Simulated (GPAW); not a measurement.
# Ru chain with a Pd atom on top of one atom: one junction, four ways to compute it

The conductance of a Ru chain with a Pd atom on top of one atom at zero bias, for electrons of each energy, on one geometry (GPAW), by PBE and DZP basis; PBE and SZP basis; PBE and SZ basis; RPBE and DZP basis. SZ, SZP and DZP are atomic-orbital bases of growing size. The atoms stand where they were built, without relaxation. Both spins are treated alike.

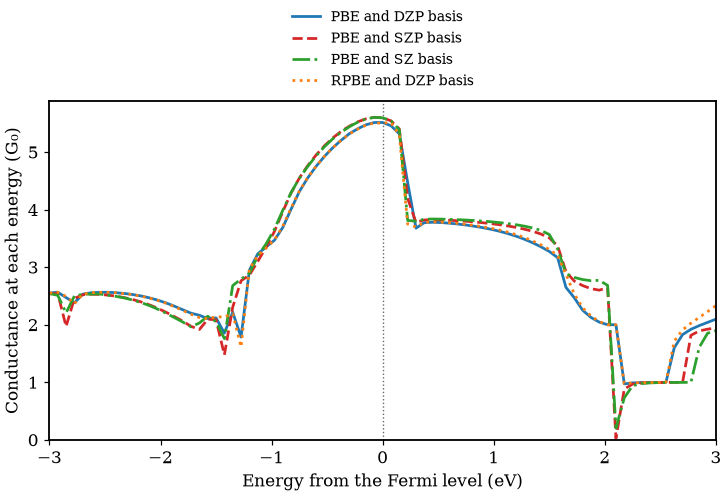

| run | conductance at the Fermi level (G₀ = 2e²/h) |
| --- | --- |
| PBE and DZP basis | 5.51 |
| PBE and SZP basis | 5.60 |
| PBE and SZ basis | 5.59 |
| RPBE and DZP basis | 5.50 |

At the Fermi level the conductances lie within 2 % of each other. The largest difference from the first one anywhere in the window is 2.0 G₀. Peaks and dips narrower than the step between energies can be missed or misdrawn.

Measured cost of this study's runs, whether or not they are used above (GPAW, transmission, PdRu15, 16 atoms, k-mesh 1×1×3, transverse mesh 1×1), all on 1 thread of Arm Neoverse V1, shared host:

| level | basis | wall time |
| --- | --- | --- |
| PBE, LCAO | dzp | 4.8 min |
| PBE, LCAO | szp(dzp) | 3.1 min |
| PBE, LCAO | sz(dzp) | 2.2 min |
| RPBE, LCAO | dzp | 5.1 min |
